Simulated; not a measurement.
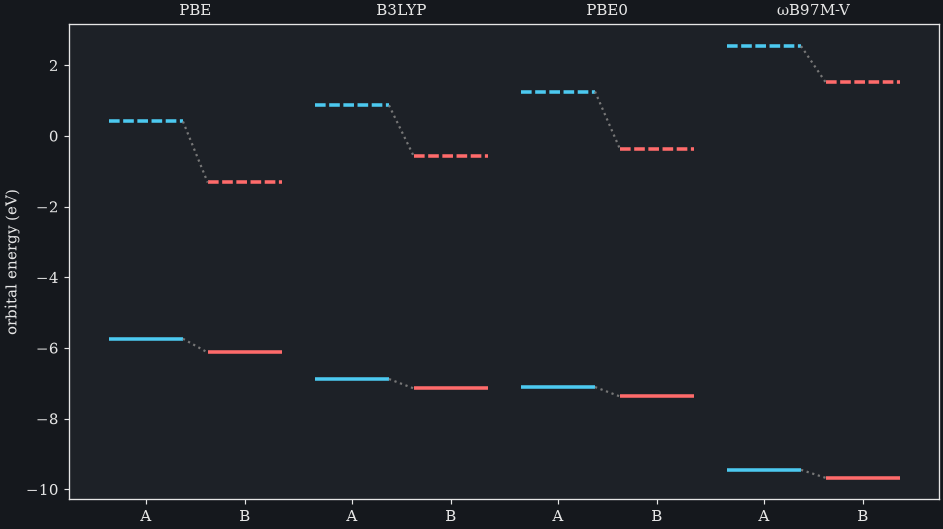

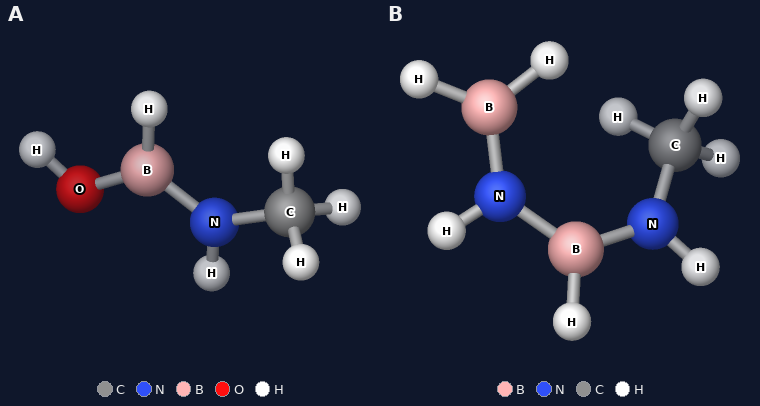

One change: A, CH₆BNO (SMILES CNBO), becomes B, CH₈B₂N₂ (SMILES BNBNC). OH on B is replaced by BNH₃ (bound through N). HOMO (solid) and LUMO (dashed) computed in def2-TZVPP at PBE0-D4/def2-TZVP geometries, both minima by their frequencies, gas phase. Empty levels above zero depend strongly on the basis.

Q: What does the change do to HOMO and LUMO?

A: PBE: the HOMO falls by 0.39 eV, the LUMO falls by 1.73 eV, and the separation goes from 6.15 to 4.81 eV. B3LYP: the HOMO falls by 0.26 eV, the LUMO falls by 1.44 eV, and the separation goes from 7.75 to 6.57 eV. PBE0: the HOMO falls by 0.26 eV, the LUMO falls by 1.61 eV, and the separation goes from 8.36 to 7.01 eV. ωB97M-V: the HOMO falls by 0.23 eV, the LUMO falls by 1.03 eV, and the separation goes from 11.99 to 11.19 eV.

Q: Do the functionals agree on the effect?

A: They agree on the direction for both levels; the HOMO shift lies between −0.39 and −0.23 eV and the LUMO shift between −1.73 and −1.03 eV, while the separations themselves differ by up to 6.4 eV between functionals.

Note: one conformer of each flexible molecule.
